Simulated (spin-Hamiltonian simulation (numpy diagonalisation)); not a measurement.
# An O⁻ hole: resonance fields against angle

Each point is a computed resonance of a hole on one oxygen ion (O⁻) at 9.5 GHz for one direction of the field in the zx plane. Spin S = 1/2; g = 2.0521, 2.0635 and 2.0033 along x, y and z. Nuclei are left out.

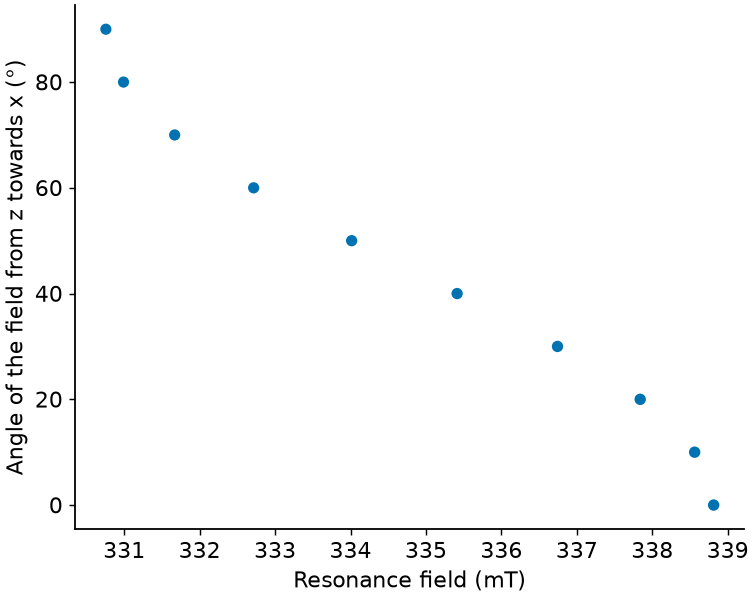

A spin 1/2 has one line at each angle. It sits at 338.8 mT with the field along z and at 330.8 mT along x, which gives g = 2.003 and 2.052 by hν = g μ_B B. In between g follows g² = gz² cos²θ + gx² sin²θ.
